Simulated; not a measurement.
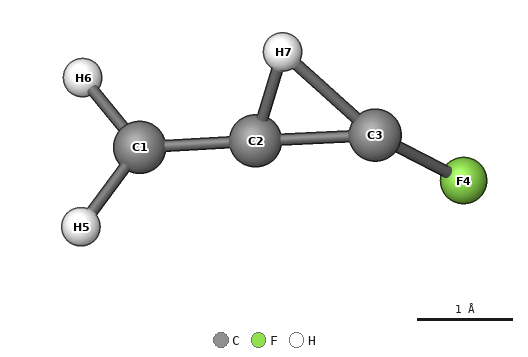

C3H3F, before the relaxation. A ball-and-stick model, seen face on.

The run was meant to prepare an end point of a later path (hydrogen shift) calculation, from a guessed geometry; whether the relaxed structure still is that end point isn't judged here.

All numbers below come from RKS PBE0/def2-SVP.

The input:
```yaml
crystal:
  periodic: [false, false, false]
  atoms:
    - { symbol: C, position_ang: [-0.8534, 0.9357, 0.0312] }
    - { symbol: C, position_ang: [-0.0196, 0.029, 0.0359] }
    - { symbol: C, position_ang: [0.8326, -0.9136, 0.0355] }
    - { symbol: F, position_ang: [1.0635, -1.7764, -0.9707] }
    - { symbol: H, position_ang: [-1.8926, 0.8105, 0.4055] }
    - { symbol: H, position_ang: [-0.6728, 1.959, -0.4247] }
    - { symbol: H, position_ang: [0.88021, 0.32215, 0.57673] }
basis:
  gaussian: { orbitals: def2-SVP }
hamiltonian:
  xc: pbe0
relax:
  f_tol: 0.02
  max_steps: 50
output:
  orbitals: {}
```

Run as
```bash
dft run input.yaml --threads 1 --pin off --max-ram 2048MiB --backend cpu --events-out ev --progress --plain --runs-dir out
```

Q: What does the optimiser find from here?

A: The energy falls by 431.3 kJ/mol in 16 accepted moves (17 points after the start). Largest force component: 7.3 eV/Å at the start, 0.018 eV/Å at the end. The line search rejected the trial step at point 14 of the run, counted from 0. The atom that moves furthest after the best rigid fit is H7 (1.22 Å). Largest moves by element: H 1.22 Å, C 0.30 Å, F 0.20 Å. Some distances before and after: C2–H7 1.090 → 2.120 Å, C3–H7 1.350 → 1.095 Å, C1–C2 1.232 → 1.308 Å, C2–C3 1.271 → 1.309 Å. Bonds break: C2–H7 (1.09 → 2.12 Å). Bond angles that change, for instance: C2–C3–H7 49.0° → 123.5°, F4–C3–H7 151.7° → 113.2°, H5–C1–H6 112.7° → 117.1°.

The structure at the end:

```xyz
7

C    -1.0910    1.0855   -0.0788
C    -0.1141    0.2172   -0.0423
C     0.8788   -0.6332    0.0319
F     1.0578   -1.6304   -0.8386
H    -2.0395    0.9006    0.4394
H    -0.9997    2.0263   -0.6344
H     1.6456   -0.5997    0.8122
```

After the run, drawn alike:

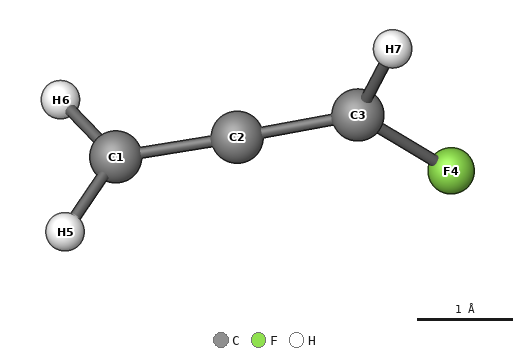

Time and hardware: the PBE0/def2-SVP relaxation behind this (7 atoms in its input) took 28 s on one thread of Intel Xeon Platinum 8488C (Sapphire Rapids), with a peak memory of 0.14 GiB. The host was shared, and the program was a development build.
